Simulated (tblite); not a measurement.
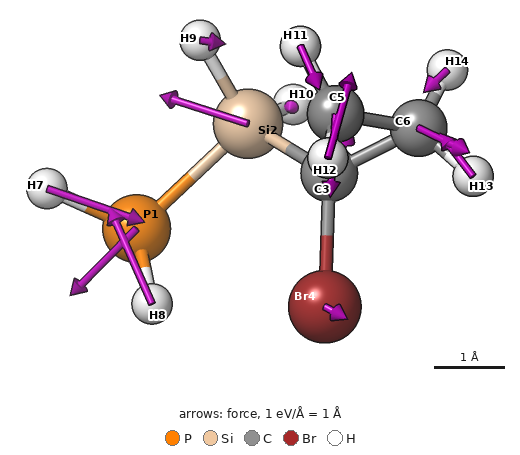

Starting geometry of C₃H₈BrPSi with the computed forces as purple arrows. The picture is a ball-and-stick view, seen at a tilt.

Computed with tblite, GFN2-xTB geometry optimisation, gas phase. 

### What follows when this structure is relaxed?

It isn't relaxed: the largest force vector, on H8, is 1.60 eV/Å. The final displacements follow the starting forces only in part (cosine between the two patterns 0.33). Over 111 geometry steps the energy falls by 78.9 kJ/mol. The largest move after the best rigid fit is that of H8, 1.87 Å. By element the largest moves are H 1.87 Å, Br 0.88 Å, P 0.50 Å, C 0.41 Å, Si 0.29 Å. Some distances before and after: P1–Br4 3.424 → 3.811 Å, P1–H7 1.465 → 1.385 Å, P1–H8 1.457 → 1.387 Å, Si2–C3 1.848 → 1.895 Å. Among the angles between lasting bonds that change: Si2–P1–H7 109.4° → 94.2°, Si2–P1–H8 107.8° → 95.5°, H7–P1–H8 104.8° → 92.8°. Among other motions, torsion angles change about P1–Si2 by about 55°, Si2–C3 by about 40°.

The GFN2-xTB geometry optimisation behind this (14 atoms in its input) took 1.4 s (wall time) on one thread of Arm Neoverse N1, with a peak memory of 0.18 GiB. The host was shared, so the time is rough.
